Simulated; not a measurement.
# B2H5N: molecular dynamics

Aim: follow the molecule's vibrations and see whether its bonds hold. The start is relaxed first. Runs: 150 steps of 0.25 fs under a Nosé-Hoover thermostat at 500 K; 150 steps of 0.5 fs at constant energy, with velocities drawn for 300 K. SMILES of the start: BBN.

All numbers below are computed with an electronic-structure code (RKS PBE/cc-pVDZ).

## Step 1: Starting point

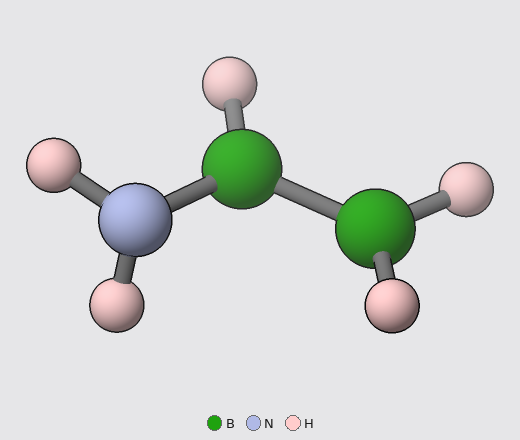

Start, viewed from a chosen angle; boron green, nitrogen light blue, hydrogen pink.

Structure file:

```xyz
8

B    -0.9481    0.6087   -0.7520
B     0.2635    0.3323    0.2599
N     0.9163   -1.0235    0.2205
H    -1.3086   -0.1707   -1.5083
H    -1.5103    1.7088   -0.7696
H     0.6560    1.1987    0.9857
H     1.7371   -1.0015    0.9534
H     0.2863   -1.7099    0.5547
```

## Step 2: Relaxing the start

The input, input.yaml:

```yaml
crystal:
  periodic: [false, false, false]
  atoms:
    - { symbol: B, position_ang: [-0.9481, 0.6087, -0.752] }
    - { symbol: B, position_ang: [0.2635, 0.3323, 0.2599] }
    - { symbol: "N", position_ang: [0.9163, -1.0235, 0.2205] }
    - { symbol: H, position_ang: [-1.3086, -0.1707, -1.5083] }
    - { symbol: H, position_ang: [-1.5103, 1.7088, -0.7696] }
    - { symbol: H, position_ang: [0.656, 1.1987, 0.9857] }
    - { symbol: H, position_ang: [1.7371, -1.0015, 0.9534] }
    - { symbol: H, position_ang: [0.2863, -1.7099, 0.5547] }
basis:
  gaussian: { orbitals: cc-pVDZ }
hamiltonian:
  xc: pbe
relax:
  f_tol: 0.02
  max_steps: 40
scf:
  lower_state_search: "off"
```

Run with:

```bash
dft run input.yaml --threads 1 --pin off --max-ram 2048MiB --backend cpu --events-out ev --progress --plain --runs-dir out
```

The program printed, shortened:

```text
Warning: RAYON_NUM_THREADS=1 ignored (pool sized by the plan → 1); use --threads N
[...]
Functional definition: PBE
[...]
796 factors; their error is unknown
[...]
mean field -2918.04385412 eV, -107.2361337178 hartree, gradient 3.4e-6 eV, S^2 0.000000; 0 other end points of the search recorded, 0 dependent functions left out
[...]
reference -2918.04388814 eV, -107.2361349679 hartree; 11, 11 occupied and 56, 56 virtual orbitals, 796 factors
relax step   1: F+E_penalty+E_count = -2918.04385412 eV  Δ(F+E_penalty+E_count) = +0.000e0 eV  max|allowed force component| = 3.792e0 eV/Å  Δτ_max = 0.0000 Å  (16 SCF iters, accepted)
[...]
relax step   4: F+E_penalty+E_count = -2919.25997082 eV  Δ(F+E_penalty+E_count) = -2.722e-1 eV  max|allowed force component| = 3.274e-1 eV/Å  Δτ_max = 0.1999 Å  (24 SCF iters, accepted)
[...]
relax step   7: F+E_penalty+E_count = -2919.31374775 eV  Δ(F+E_penalty+E_count) = -5.082e-3 eV  max|allowed force component| = 6.383e-1 eV/Å  Δτ_max = 0.1758 Å  (18 SCF iters, accepted)
[...]
relax step  10: F+E_penalty+E_count = -2919.40023859 eV  Δ(F+E_penalty+E_count) = -2.028e-2 eV  max|allowed force component| = 3.550e-1 eV/Å  Δτ_max = 0.1150 Å  (18 SCF iters, accepted)
[...]
relax step  12: F+E_penalty+E_count = -2919.41045019 eV  Δ(F+E_penalty+E_count) = -7.438e-3 eV  max|allowed force component| = 9.202e-2 eV/Å  Δτ_max = 0.0403 Å  (20 SCF iters, accepted)
[...]
relax step  13: F+E_penalty+E_count = -2919.41127217 eV  Δ(F+E_penalty+E_count) = -8.220e-4 eV  max|allowed force component| = 1.826e-2 eV/Å  Δτ_max = 0.0133 Å  (20 SCF iters, accepted)
Total energy: -2919.41130773 eV, -107.2863867109 hartree
Atom 0 at    -0.985433     0.625275    -0.793207 Å, force    -0.013739     0.009013    -0.010089 eV/Å
Atom 1 at     0.353519     0.248223     0.124923 Å, force    -0.009404     0.018265    -0.009257 eV/Å
Atom 2 at     0.756746    -0.953200     0.717965 Å, force     0.009421    -0.008195     0.007349 eV/Å
Atom 3 at    -0.973334     0.592795    -2.014684 Å, force     0.006759    -0.001387     0.002875 eV/Å
Atom 4 at    -2.004617     1.089658    -0.304403 Å, force     0.005314    -0.001026     0.004316 eV/Å
Atom 5 at     1.101289     1.212811     0.297044 Å, force    -0.004993    -0.007512    -0.001854 eV/Å
Atom 6 at     1.613480    -1.047926     1.263450 Å, force     0.010503    -0.003269     0.007408 eV/Å
Atom 7 at     0.230550    -1.824735     0.653212 Å, force    -0.003861    -0.005888    -0.000747 eV/Å
Dipole moment:     0.174924    -0.413544     0.225857 e Å
Checks for a lower state left out: stability, starts, cluster_reference, orbital_swaps, neighbouring_geometries, increment
```

Run time: 24 s. Hardware: 1 thread of Intel Xeon Platinum 8259CL at 2.50GHz (Skylake/Cascade Lake), shared host; peak memory 0.11 GiB.

The steps of the relaxation:

```
step  energy from step 1 (eV)  largest force component (eV/Å)
   1                   0.0000                          3.7918
   2                  -0.7075                          2.2668
   3                  -0.9440                          2.2688
   4                  -1.2161                          0.3274
   5                  -1.2506                          0.2199
   6                  -1.2648                          0.4826
   7                  -1.2699                          0.6383
   8                  -1.3325                          0.1810
   9                  -1.3361                          0.6523
  10                  -1.3564                          0.3550
  11                  -1.3592                          0.2967
  12                  -1.3666                          0.0920
  13                  -1.3674                          0.0183
```

Step 1 is the start.

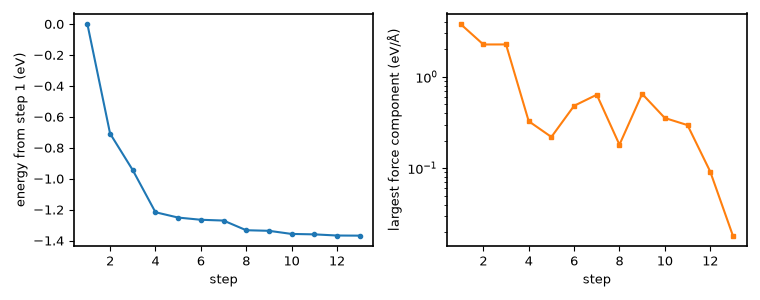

How energy and force went from step to step.

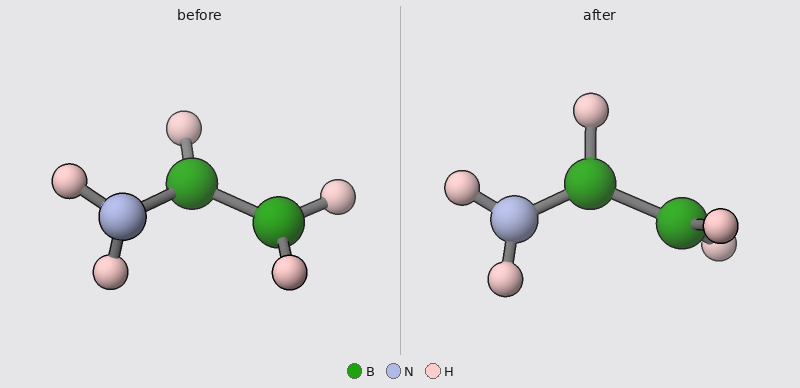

Before and after, at one scale.

After: Bond lengths: B1–B2 1.667 Å, B2–N3 1.399 Å, B1–H4 1.222 Å, B1–H5 1.222 Å, B2–H6 1.233 Å, N3–H7 1.020 Å, N3–H8 1.020 Å. Angles: B1–B2–N3 131.2°, B1–B2–H6 112.8°, N3–B2–H6 116.0°, B2–B1–H4 122.5°, B2–B1–H5 122.4°, H4–B1–H5 114.7°, B2–N3–H7 123.3°, B2–N3–H8 123.9°, H7–N3–H8 112.8°.

## Step 3: Run 1

150 steps of 0.25 fs under a Nosé-Hoover thermostat at 500 K, from the relaxed start. H is given a mass of 2.014 u.

The input, input.yaml:

```yaml
crystal:
  periodic: [false, false, false]
  atoms:
    - { symbol: B, position_ang: [-0.985433, 0.625275, -0.793207] }
    - { symbol: B, position_ang: [0.353519, 0.248223, 0.124923] }
    - { symbol: "N", position_ang: [0.756746, -0.9532, 0.717965] }
    - { symbol: H, position_ang: [-0.973334, 0.592795, -2.014684] }
    - { symbol: H, position_ang: [-2.004617, 1.089658, -0.304403] }
    - { symbol: H, position_ang: [1.101289, 1.212811, 0.297044] }
    - { symbol: H, position_ang: [1.61348, -1.047926, 1.26345] }
    - { symbol: H, position_ang: [0.23055, -1.824735, 0.653212] }
basis:
  gaussian: { orbitals: cc-pVDZ }
hamiltonian:
  xc: pbe
md:
  timestep: 0.25
  n_steps: 150
  ensemble: nvt_nose_hoover
  temperature: 500.0
  initial_velocities: maxwell_boltzmann
  seed: 303421
  masses: [{ species: H, mass: 2.014 }]
scf:
  lower_state_search: "off"
```

Run with:

```bash
dft run input.yaml --threads 1 --pin off --max-ram 2048MiB --backend cpu --events-out ev --progress --plain --runs-dir out
```

The program printed, shortened:

```text
Warning: RAYON_NUM_THREADS=1 ignored (pool sized by the plan → 1); use --threads N
[...]
[... 1 set-up line as earlier in the session ...]
[...]
796 factors; their error is unknown
[...]
mean field -2919.41129565 eV, -107.2863862669 hartree, gradient 6.2e-6 eV, S^2 0.000000; 0 other end points of the search recorded, 0 dependent functions left out
[...]
reference -2919.41133136 eV, -107.2863875794 hartree; 11, 11 occupied and 56, 56 virtual orbitals, 796 factors
md step     0: t =     0.00 fs  T =   500.0 K  F+E_penalty+E_count = -2919.41129565 eV  E_kin = 0.387780 eV  conserved = -2919.02351565 eV  (15 SCF iters)
[...]
md step    18: t =     4.50 fs  T =   318.4 K  F+E_penalty+E_count = -2919.27021414 eV  E_kin = 0.246946 eV  conserved = -2919.02333057 eV  (20 SCF iters)
[...]
md step    36: t =     9.00 fs  T =   177.1 K  F+E_penalty+E_count = -2919.16029040 eV  E_kin = 0.137355 eV  conserved = -2919.02331190 eV  (13 SCF iters)
[...]
md step    54: t =    13.50 fs  T =   145.4 K  F+E_penalty+E_count = -2919.13530012 eV  E_kin = 0.112757 eV  conserved = -2919.02337089 eV  (21 SCF iters)
[...]
md step    72: t =    18.00 fs  T =   258.6 K  F+E_penalty+E_count = -2919.22213242 eV  E_kin = 0.200522 eV  conserved = -2919.02343886 eV  (21 SCF iters)
md step    73: t =    18.25 fs  T =   266.0 K  F+E_penalty+E_count = -2919.22779678 eV  E_kin = 0.206269 eV  conserved = -2919.02344955 eV  (21 SCF iters)
md step    74: t =    18.50 fs  T =   271.6 K  F+E_penalty+E_count = -2919.23205752 eV  E_kin = 0.210621 eV  conserved = -2919.02345512 eV  (21 SCF iters)
```

## Step 4: More of the same log: dynamics from the start

The log, continued, shortened:

```text
md step    75: t =    18.75 fs  T =   275.3 K  F+E_penalty+E_count = -2919.23482078 eV  E_kin = 0.213484 eV  conserved = -2919.02345536 eV  (21 SCF iters)
[...]
md step    94: t =    23.50 fs  T =   269.7 K  F+E_penalty+E_count = -2919.22835145 eV  E_kin = 0.209150 eV  conserved = -2919.02332677 eV  (22 SCF iters)
[...]
md step   113: t =    28.25 fs  T =   224.1 K  F+E_penalty+E_count = -2919.19022031 eV  E_kin = 0.173837 eV  conserved = -2919.02331216 eV  (21 SCF iters)
[...]
md step   132: t =    33.00 fs  T =   213.7 K  F+E_penalty+E_count = -2919.18001199 eV  E_kin = 0.165768 eV  conserved = -2919.02335859 eV  (21 SCF iters)
[...]
md step   149: t =    37.25 fs  T =   275.0 K  F+E_penalty+E_count = -2919.22456926 eV  E_kin = 0.213278 eV  conserved = -2919.02340193 eV  (22 SCF iters)
[...]
Total energy: -2919.22453380 eV, -107.2795228958 hartree
Atom 0 at    -0.984093     0.620075    -0.754574 Å, force    -0.682516     0.309156     0.135032 eV/Å
Atom 1 at     0.347563     0.254117     0.130696 Å, force    -0.590953    -0.507789     0.690968 eV/Å
Atom 2 at     0.757956    -0.954955     0.723370 Å, force     0.592212    -0.204633    -0.058097 eV/Å
Atom 3 at    -0.787371     0.540963    -1.938944 Å, force     0.006710    -0.000424    -0.602180 eV/Å
Atom 4 at    -2.077137     1.132718    -0.479099 Å, force     0.414926    -0.221276     0.100729 eV/Å
Atom 5 at     0.972151     1.282359     0.284762 Å, force     0.668975     0.150094    -0.174766 eV/Å
Atom 6 at     1.747685    -1.149588     0.994996 Å, force    -1.028229     0.151221     0.088783 eV/Å
Atom 7 at     0.128397    -1.775367     0.756963 Å, force     0.618874     0.323652    -0.180470 eV/Å
Dipole moment:     0.205450    -0.418303     0.168361 e Å
Checks for a lower state left out: stability, starts, cluster_reference, orbital_swaps, neighbouring_geometries, increment
```

Wall time 3.7 min (1 thread of Intel Xeon Platinum 8259CL at 2.50GHz (Skylake/Cascade Lake), shared host); peak memory 0.1 GiB.

## Step 5: The trajectory

The trajectory, every 8 steps (energies from step 0):

```
time (fs)  T (K)  potential energy change (meV/atom)  conserved energy change (meV/atom)
      0.0    500                                 0.0                                0.00
      2.0    418                                 8.0                                0.02
      4.0    326                                16.9                                0.03
      6.0    300                                19.5                                0.01
      8.0    223                                26.9                                0.02
     10.0    145                                34.5                                0.03
     12.0    137                                35.3                                0.02
     14.0    146                                34.4                                0.02
     16.0    175                                31.7                                0.03
     18.0    259                                23.6                                0.01
     20.0    268                                22.9                                0.02
     22.0    239                                25.8                                0.03
     24.0    288                                21.1                                0.02
     26.0    325                                17.7                                0.00
     28.0    238                                26.3                                0.02
     30.0    173                                32.7                                0.03
     32.0    198                                30.4                                0.02
     34.0    228                                27.6                                0.02
     36.0    263                                24.4                                0.02
     37.5    275                                23.3                                0.01
```

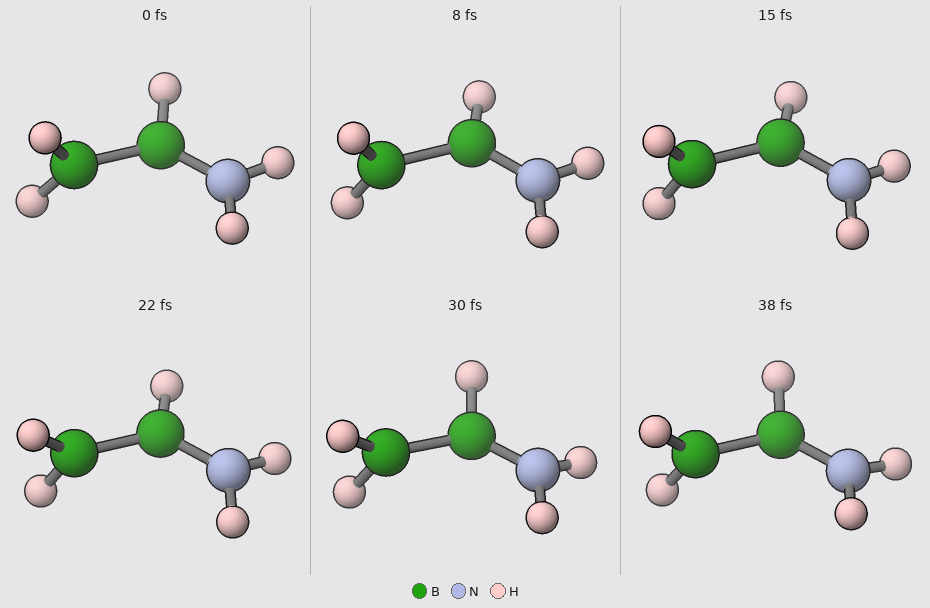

Six frames of the run, seen from a chosen angle. Sticks join atoms within a bonding distance in each frame.

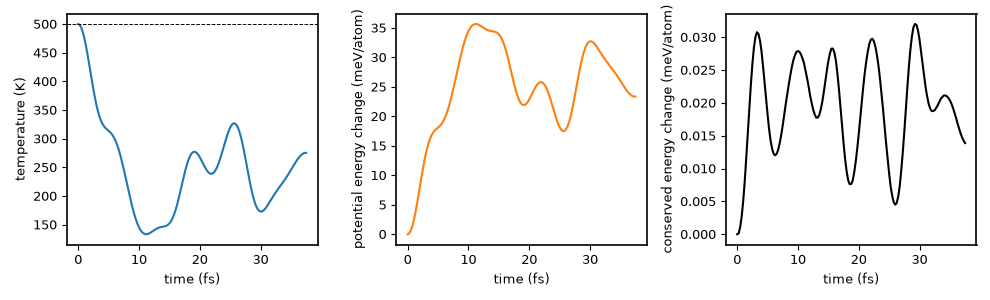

Time series of the run, each on its own scale. The dashed line is the set temperature.

## Step 6: Frames from the trajectory

Extended XYZ, with forces in eV/Å:

```xyz
8
time_fs=4.8 T=316 dE=0.1430
B    -1.014    0.638   -0.815    0.504   -0.107    1.589
B     0.350    0.256    0.165   -1.017   -0.234   -1.152
N     0.755   -0.947    0.729   -0.858   -0.457   -0.372
H    -0.893    0.558   -2.000   -0.193    0.051   -0.634
H    -2.042    1.093   -0.292    0.246   -0.109   -0.425
H     1.181    1.104    0.218    0.437    0.928    0.297
H     1.619   -1.038    1.215    1.021   -0.161    0.506
H     0.290   -1.845    0.582   -0.141    0.088    0.191
8
time_fs=9.5 T=159 dE=0.2652
B    -1.032    0.648   -0.810    1.144   -0.379    0.525
B     0.331    0.262    0.184    0.248    0.523   -1.285
N     0.745   -0.948    0.736    1.531   -0.590    0.798
H    -0.835    0.530   -2.035   -0.402    0.171    0.466
H    -2.059    1.088   -0.321   -0.094    0.052   -0.349
H     1.290    1.077    0.169   -0.754    0.158    0.324
H     1.696   -1.041    1.202   -1.398    0.067   -0.788
H     0.335   -1.859    0.529   -0.275   -0.002    0.308
8
time_fs=14.0 T=146 dE=0.2752
B    -1.030    0.651   -0.795    0.989   -0.356   -0.125
B     0.316    0.274    0.179    1.242   -0.234   -0.576
N     0.750   -0.956    0.751   -1.089    0.313   -0.776
H    -0.817    0.519   -2.031   -0.369    0.171    0.714
H    -2.082    1.086   -0.383   -0.174    0.098   -0.155
H     1.327    1.074    0.154   -1.175   -0.080    0.292
H     1.673   -1.040    1.133    0.812   -0.097    0.258
H     0.351   -1.869    0.511   -0.236    0.185    0.368
8
time_fs=18.8 T=275 dE=0.1765
B    -1.010    0.648   -0.778   -0.229    0.049    0.459
B     0.322    0.281    0.162    0.609   -1.300    0.139
N     0.744   -0.960    0.757   -0.289    0.950   -0.685
H    -0.834    0.524   -1.966   -0.009   -0.001   -0.424
H    -2.117    1.093   -0.465    0.354   -0.094    0.021
H     1.255    1.070    0.169   -0.200    0.531    0.197
H     1.709   -1.048    1.074    0.095   -0.054    0.057
H     0.342   -1.866    0.527   -0.331   -0.079    0.235
8
time_fs=23.5 T=270 dE=0.1829
B    -0.993    0.645   -0.754   -0.646    0.022    0.094
B     0.339    0.265    0.148   -0.455   -0.926    0.261
N     0.734   -0.951    0.753    1.540   -0.115   -0.108
H    -0.853    0.529   -1.938    0.234   -0.064   -0.711
H    -2.120    1.091   -0.543    0.334   -0.038    0.384
H     1.161    1.122    0.205    0.543    0.787    0.112
H     1.754   -1.062    1.024   -1.456    0.062   -0.218
H     0.301   -1.864    0.571   -0.094    0.271    0.187
8
time_fs=28.0 T=238 dE=0.2102
B    -0.987    0.642   -0.731   -0.080   -0.349   -1.319
B     0.350    0.235    0.138   -0.365    1.370    0.153
N     0.741   -0.944    0.746   -0.987   -0.725   -0.468
H    -0.850    0.530   -1.971    0.218    0.031    0.370
H    -2.094    1.088   -0.581   -0.210    0.220    0.629
H     1.111    1.235    0.249   -0.161   -0.538   -0.134
H     1.694   -1.074    0.966    1.573   -0.296    0.712
H     0.250   -1.839    0.630    0.011    0.287    0.057
8
time_fs=32.8 T=210 dE=0.2340
B    -0.984    0.633   -0.730   -0.129   -0.213   -1.376
B     0.353    0.227    0.131   -0.429    1.961    0.265
N     0.742   -0.946    0.734    1.433   -0.459    0.236
H    -0.825    0.533   -1.976    0.110    0.054    0.490
H    -2.082    1.104   -0.557   -0.100    0.135    0.526
H     1.048    1.306    0.282   -0.186   -1.013   -0.313
H     1.735   -1.109    0.963   -0.517   -0.009    0.274
H     0.193   -1.792    0.698   -0.182   -0.455   -0.104
8
time_fs=37.5 T=275 dE=0.1868
B    -0.984    0.620   -0.755   -0.682    0.309    0.135
B     0.348    0.254    0.131   -0.591   -0.508    0.691
N     0.758   -0.955    0.723    0.592   -0.205   -0.058
H    -0.787    0.541   -1.939    0.007    0.000   -0.602
H    -2.077    1.133   -0.479    0.415   -0.221    0.101
H     0.972    1.282    0.285    0.669    0.150   -0.175
H     1.748   -1.150    0.995   -1.028    0.151    0.089
H     0.128   -1.775    0.757    0.619    0.324   -0.180
```

On run 1: Against a set 500 K the second half averages 248 K with a spread of 43 K; 25 meV/atom has gone into potential energy, and a thermostat that acts over some 100 fs has not made it up in 38 fs. The conserved energy strays from its start by at most 0.03 meV/atom, 0.1 % of the mean kinetic energy, which is good for a step of 0.25 fs. The bonding pattern survives the run.

## Step 7: Run 2

150 steps of 0.5 fs at constant energy, with velocities drawn for 300 K, starting from the last frame of an earlier run, with new velocities.

The input, input.yaml:

```yaml
crystal:
  periodic: [false, false, false]
  atoms:
    - { symbol: B, position_ang: [-0.984093, 0.620075, -0.754574] }
    - { symbol: B, position_ang: [0.347563, 0.254117, 0.130696] }
    - { symbol: "N", position_ang: [0.757956, -0.954955, 0.72337] }
    - { symbol: H, position_ang: [-0.787371, 0.540963, -1.938944] }
    - { symbol: H, position_ang: [-2.077137, 1.132718, -0.479099] }
    - { symbol: H, position_ang: [0.972151, 1.282359, 0.284762] }
    - { symbol: H, position_ang: [1.747685, -1.149588, 0.994996] }
    - { symbol: H, position_ang: [0.128397, -1.775367, 0.756963] }
basis:
  gaussian: { orbitals: cc-pVDZ }
hamiltonian:
  xc: pbe
md:
  timestep: 0.5
  n_steps: 150
  ensemble: nve
  temperature: 300.0
  initial_velocities: maxwell_boltzmann
  seed: 562627
scf:
  lower_state_search: "off"
```

Run with:

```bash
dft run input.yaml --threads 1 --pin off --max-ram 2048MiB --backend cpu --events-out ev --progress --plain --runs-dir out
```

The program printed, shortened:

```text
Warning: RAYON_NUM_THREADS=1 ignored (pool sized by the plan → 1); use --threads N
[...]
[... 1 set-up line as earlier in the session ...]
[...]
796 factors; their error is unknown
[...]
mean field -2919.22449576 eV, -107.2795214976 hartree, gradient 1.6e-6 eV, S^2 0.000000; 0 other end points of the search recorded, 0 dependent functions left out
[...]
reference -2919.22453071 eV, -107.2795227820 hartree; 11, 11 occupied and 56, 56 virtual orbitals, 796 factors
md step     0: t =     0.00 fs  T =   300.0 K  F+E_penalty+E_count = -2919.22449576 eV  E_kin = 0.232668 eV  conserved = -2918.99182776 eV  (16 SCF iters)
[...]
md step    18: t =     9.00 fs  T =   329.2 K  F+E_penalty+E_count = -2919.24666756 eV  E_kin = 0.255290 eV  conserved = -2918.99137758 eV  (19 SCF iters)
[...]
md step    36: t =    18.00 fs  T =   173.2 K  F+E_penalty+E_count = -2919.12455798 eV  E_kin = 0.134349 eV  conserved = -2918.99020939 eV  (20 SCF iters)
[...]
md step    54: t =    27.00 fs  T =   348.2 K  F+E_penalty+E_count = -2919.26143991 eV  E_kin = 0.270060 eV  conserved = -2918.99137948 eV  (19 SCF iters)
[...]
md step    72: t =    36.00 fs  T =   270.7 K  F+E_penalty+E_count = -2919.20128406 eV  E_kin = 0.209916 eV  conserved = -2918.99136815 eV  (19 SCF iters)
md step    73: t =    36.50 fs  T =   232.5 K  F+E_penalty+E_count = -2919.17131689 eV  E_kin = 0.180325 eV  conserved = -2918.99099219 eV  (19 SCF iters)
md step    74: t =    37.00 fs  T =   194.9 K  F+E_penalty+E_count = -2919.14180935 eV  E_kin = 0.151195 eV  conserved = -2918.99061440 eV  (19 SCF iters)
```

## Step 8: The log goes on: dynamics from the last frame of an earlier run

The log, continued, shortened:

```text
md step    75: t =    37.50 fs  T =   165.7 K  F+E_penalty+E_count = -2919.11882421 eV  E_kin = 0.128491 eV  conserved = -2918.99033352 eV  (19 SCF iters)
[...]
md step    94: t =    47.00 fs  T =   271.0 K  F+E_penalty+E_count = -2919.20101003 eV  E_kin = 0.210154 eV  conserved = -2918.99085585 eV  (19 SCF iters)
[...]
md step   113: t =    56.50 fs  T =   197.2 K  F+E_penalty+E_count = -2919.14352910 eV  E_kin = 0.152968 eV  conserved = -2918.99056097 eV  (20 SCF iters)
[...]
md step   132: t =    66.00 fs  T =   344.4 K  F+E_penalty+E_count = -2919.25770717 eV  E_kin = 0.267126 eV  conserved = -2918.99058138 eV  (20 SCF iters)
[...]
md step   149: t =    74.50 fs  T =   254.5 K  F+E_penalty+E_count = -2919.18835755 eV  E_kin = 0.197376 eV  conserved = -2918.99098108 eV  (21 SCF iters)
[...]
Total energy: -2919.18114364 eV, -107.2779283368 hartree
Atom 0 at    -1.038567     0.646414    -0.789414 Å, force     1.434219    -0.056773     0.299498 eV/Å
Atom 1 at     0.376017     0.221735     0.117010 Å, force    -0.776288     1.457133     0.674807 eV/Å
Atom 2 at     0.769478    -0.954708     0.736337 Å, force     1.109903    -1.442194     0.559391 eV/Å
Atom 3 at    -0.898420     0.568299    -1.988571 Å, force    -0.156997    -0.070740    -0.397301 eV/Å
Atom 4 at    -2.027015     1.247369    -0.436935 Å, force    -0.167788    -0.102534     0.279584 eV/Å
Atom 5 at     1.096924     1.206886     0.492051 Å, force    -0.352650    -0.480159    -0.766484 eV/Å
Atom 6 at     1.708879    -1.098319     1.215144 Å, force    -1.515318     0.309954    -0.622597 eV/Å
Atom 7 at     0.222297    -1.831779     0.677198 Å, force     0.424921     0.385312    -0.026899 eV/Å
Dipole moment:     0.174322    -0.456181     0.193072 e Å
Checks for a lower state left out: stability, starts, cluster_reference, orbital_swaps, neighbouring_geometries, increment
```

It took 3.7 min on 1 thread of Intel Xeon Platinum 8259CL at 2.50GHz (Skylake/Cascade Lake), shared host; peak memory 0.1 GiB.

(Continued in part 2 of 2.)
